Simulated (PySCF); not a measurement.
NMR shielding calculation, with input and output: C8H8GeO2S2

C8H8GeO2S2, SMILES COC(=O)c1cc2s[c]([GeH3])cc2s1, computed with GIAO wB97X-D/6-31G* NMR shielding, non-relativistic, gas phase (PySCF 2.14.0).

The geometry comes from this level: GFN2-xTB. Figures and captions count atoms from 1; the log counts them from 0 in places.

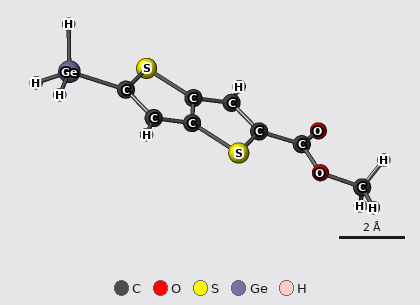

Fig. 1: The structure (ball-and-stick view, seen at a tilt). Sticks mark near contacts.

**Results in brief**

| quantity | value |
| --- | --- |
| outcome | converged |
| total energy | −3333.052200 hartree |
| HOMO | −8.07 eV |
| LUMO | −0.01 eV |
| dipole moment | 2.03 D |
| isotropic shielding, C | 42.2 to 145.9 ppm |
| isotropic shielding, O | −29.0 to 182.9 ppm |
| isotropic shielding, S | 362.2 to 385.0 ppm |
| isotropic shielding, Ge | 1716.1 ppm |
| isotropic shielding, H | 24.5 to 28.8 ppm |
| hardware | 1 CPU thread, shared host |
| wall time | 99 s |
| peak memory | 1.3 GiB |

**Remarks**

Spin–orbit coupling is left out, which matters for the heavy atoms.

**The input**
```
{"job": {"xc": "wB97X-D", "basis": "6-31G*", "kind": "nmr", "pop": false}, "charge": 0, "multiplicity": 1}
C     -4.855017     0.658627     0.405318
O     -3.442512     0.681458     0.279955
C     -2.850049    -0.506391     0.070995
O     -3.445691    -1.553224    -0.009251
C     -1.403039    -0.364426    -0.041367
C     -0.501272    -1.376221    -0.252779
C      0.807599    -0.882565    -0.305167
S      2.372198    -1.575118    -0.532086
C      3.122137    -0.009468    -0.394376
Ge     5.045372     0.133508    -0.543157
C      2.213655     0.987558    -0.185537
C      0.896375     0.500410    -0.133610
S     -0.661342     1.207698     0.095569
H     -5.153512     1.672928     0.656951
H     -5.154574    -0.038674     1.190448
H     -5.313658     0.346233    -0.535285
H     -0.789826    -2.405141    -0.360212
H      5.417687     1.568034    -0.390970
H      5.495437    -0.371310    -1.871980
H      5.703256    -0.679029     0.519811
H      2.487857     2.022054    -0.075450
```

The first line tells a small driver script what to run in PySCF; the rest is the geometry in Å.

Launched with:
```bash
OMP_NUM_THREADS=1 python <driver script> task.json out
```

**What the program printed**
```
coarse grid: 91624 points
cycle   1  E = -3332.8460500047  dE =  2.608e+00  |g| = 1.003e+00  |ddm| = 5.112e+00
cycle   2  E = -3332.7302163526  dE =  1.158e-01  |g| = 1.350e+00  |ddm| = 1.937e+00
cycle   3  E = -3333.0471568486  dE = -3.169e-01  |g| = 1.740e-01  |ddm| = 1.156e+00
cycle   4  E = -3333.0519635418  dE = -4.807e-03  |g| = 8.435e-02  |ddm| = 1.947e-01
cycle   5  E = -3333.0533349104  dE = -1.371e-03  |g| = 1.344e-02  |ddm| = 8.011e-02
cycle   6  E = -3333.0533837810  dE = -4.887e-05  |g| = 6.761e-03  |ddm| = 2.316e-02
cycle   7  E = -3333.0533950624  dE = -1.128e-05  |g| = 1.507e-03  |ddm| = 8.882e-03
cycle   8  E = -3333.0533968815  dE = -1.819e-06  |g| = 8.230e-04  |ddm| = 5.075e-03
final grid: 191592 points
cycle   9  E = -3333.0521996519  dE = -3.477e-06  |g| = 1.317e-03  |ddm| = 8.380e-03
cycle  10  E = -3333.0521995717  dE =  8.024e-08  |g| = 1.546e-03  |ddm| = 2.734e-03
cycle  11  E = -3333.0522001220  dE = -5.503e-07  |g| = 1.579e-04  |ddm| = 1.587e-03
cycle  12  E = -3333.0522001313  dE = -9.371e-09  |g| = 9.454e-05  |ddm| = 2.855e-04
cycle  13  E = -3333.0522001343  dE = -2.929e-09  |g| = 2.969e-05  |ddm| = 1.464e-04
cycle  14  E = -3333.0522001347  dE = -4.065e-10  |g| = 1.596e-05  |ddm| = 6.014e-05
```

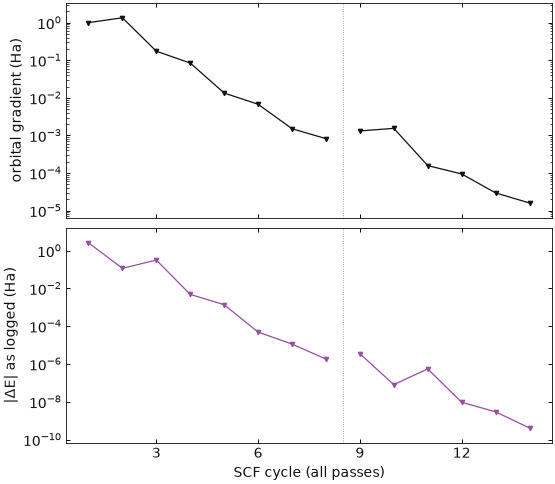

Fig. 2: Convergence of the self-consistent field: orbital gradient and size of the energy change against the SCF cycle. The dotted line marks the change from a coarse to the final integration grid. The first 8 cycles use a coarse grid, the final grid takes over at cycle 9, and the field converges after 14 cycles in all.

```
converged SCF energy = -3333.0522001347

GIAO shielding tensors (ppm)
atom      isotropic    diamagn.    paramagn.     s11        s22        s33       span
  0 C      145.932     236.529     -90.598    118.409    131.437    187.950     69.541
  1 O      182.898     400.452    -217.553     24.554    244.029    280.112    255.558
  2 C       42.230     249.330    -207.100    -43.623     79.033     91.280    134.902
  3 O      -29.046     399.697    -428.743   -267.891   -158.666    339.418    607.308
  4 C       60.969     268.087    -207.118      0.776     68.626    113.505    112.729
  5 C       74.764     262.839    -188.075      0.034     54.413    169.846    169.812
  6 C       53.109     265.177    -212.069      8.289     28.655    122.383    114.094
  7 S      362.173    1063.432    -701.259    200.868    429.663    455.988    255.120
  8 C       59.279     258.935    -199.656     -8.281     40.566    145.553    153.834
  9 Ge    1716.128    2758.024   -1041.897   1657.115   1692.903   1798.365    141.250
 10 C       74.062     261.887    -187.825     -5.095     69.580    157.699    162.794
 11 C       52.746     265.339    -212.593      2.832     30.774    124.632    121.800
 12 S      384.962    1064.597    -679.635    264.661    410.442    479.782    215.120
 13 H       28.803      26.421       2.382     24.507     27.641     34.262      9.755
 14 H       28.308      25.114       3.194     24.380     26.301     34.242      9.862
 15 H       28.564      25.026       3.538     24.618     26.286     34.787     10.169
 16 H       24.529      32.676      -8.147     19.667     25.654     28.267      8.601
 17 H       28.141      28.189      -0.047     20.453     24.071     39.901     19.448
 18 H       28.141      28.160      -0.019     20.862     23.541     40.020     19.158
 19 H       28.143      28.356      -0.212     20.864     23.542     40.024     19.160
 20 H       25.329      32.483      -7.153     19.762     26.179     30.048     10.286
```

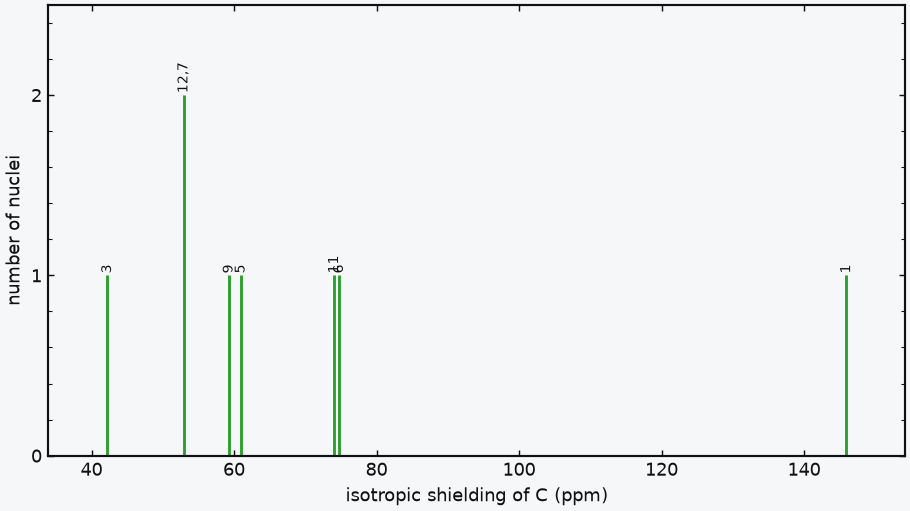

Fig. 3: Isotropic shieldings of the carbon nuclei in this fixed geometry, labelled by atom number; shielding grows to the right, so chemical shift grows to the left. The least shielded is C3 (42.2 ppm), the most shielded C1 (145.9 ppm).

Hardware: one thread of Arm Neoverse V1. The machine was shared with other jobs.
